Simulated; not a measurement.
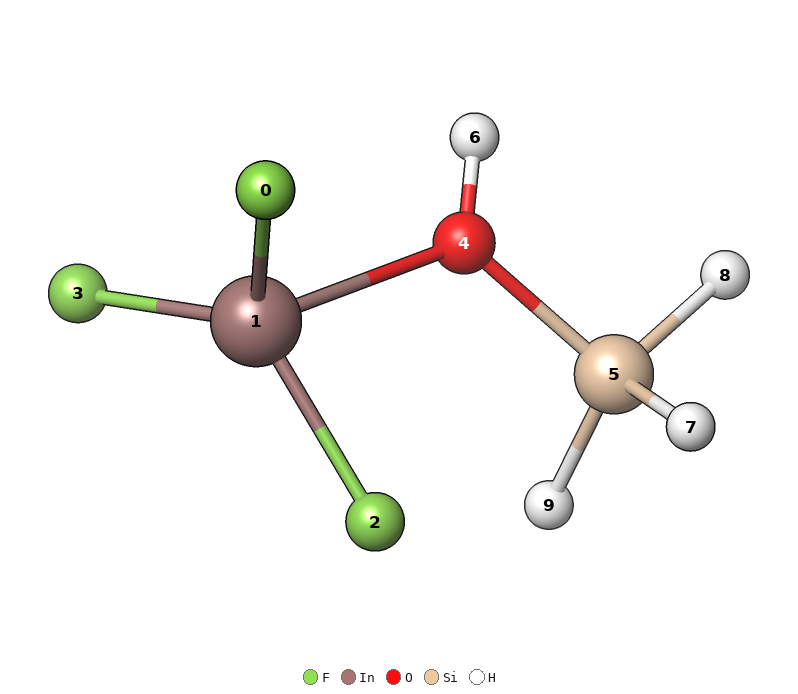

The picture shows the input geometry. Atoms are numbered from 0, in the order of the input.

Input:

```yaml
crystal:
  periodic: [false, false, false]
  atoms:
    - {symbol: F, position_ang: [-1.655707, -2.662393, -0.383600]}
    - {symbol: In, position_ang: [-0.112679, -1.623419, -0.908826]}
    - {symbol: F, position_ang: [1.338624, -1.367706, 0.377689]}
    - {symbol: F, position_ang: [0.256398, -1.415874, -2.795182]}
    - {symbol: O, position_ang: [-0.593003, 0.439277, -0.245026]}
    - {symbol: Si, position_ang: [0.384980, 1.223984, 0.922742]}
    - {symbol: H, position_ang: [-1.322543, 0.951486, -0.602339]}
    - {symbol: H, position_ang: [0.314859, 0.474784, 2.188336]}
    - {symbol: H, position_ang: [-0.275323, 2.547491, 1.061943]}
    - {symbol: H, position_ang: [1.747695, 1.381267, 0.387163]}
basis:
  gaussian: {orbitals: def2-SVP}
hamiltonian: {xc: {name: PBE}}
md: {timestep: 2 fs, n_steps: 30, ensemble: nvt_langevin, temperature: 300, initial_velocities: maxwell_boltzmann, friction: 0.01, seed: 862}
```

It was started with:

```sh
dft run in.yaml --threads 4 --pin off --events-out ev --progress --plain --max-ram 11315MiB
```

Output (its end):

```
mean field -23292.53361485 eV, -855.9848220994 hartree, gradient 2.0e-5 eV, S^2 0.000000; 1 other end points of the search recorded, 0 dependent functions left out
the calculation of the forces begins
reference -23292.53367215 eV, -855.9848242053 hartree; 37, 37 occupied and 83, 83 virtual orbitals, 1331 factors
md step    30: t =    60.00 fs  T =   163.4 K  F+E_penalty+E_count = -23292.53361485 eV  E_kin = 0.211152 eV  (30 SCF iters)
Total energy: -23292.53367215 eV, -855.9848242053 hartree
Atom 0 at    -1.492857    -2.836542    -0.308388 Å, force    -0.248446    -0.171406     0.104543 eV/Å
Atom 1 at    -0.077712    -1.623833    -0.883723 Å, force    -0.111599     0.647943    -0.470165 eV/Å
Atom 2 at     1.452354    -1.225824     0.295952 Å, force     0.235826    -0.030991     0.354315 eV/Å
Atom 3 at     0.263899    -1.107684    -2.752333 Å, force    -0.033715    -0.171313    -0.053962 eV/Å
Atom 4 at    -0.699116     0.569595    -0.254118 Å, force     0.288789    -0.542935     0.399237 eV/Å
Atom 5 at     0.371099     1.297426     0.929444 Å, force    -1.317008     0.430297     0.118983 eV/Å
Atom 6 at    -1.610516     0.887837    -0.172979 Å, force    -0.392556    -0.022007    -0.106066 eV/Å
Atom 7 at     0.414266     0.650525     2.258702 Å, force    -0.291523    -0.177348     0.316739 eV/Å
Atom 8 at    -0.252721     2.688361     1.036807 Å, force     0.342894    -0.297232     0.040605 eV/Å
Atom 9 at     1.633765     1.155812     0.315436 Å, force     1.527338     0.334991    -0.704228 eV/Å
Dipole moment:    -0.317876     0.631391     0.411349 e Å
```

The calculation finished and met its thresholds.

Time and hardware: the run behind this (10 atoms in its input) needed 40 s on 4 threads of Arm Neoverse V2. The host was shared, so the time is rough. The program was a development build.
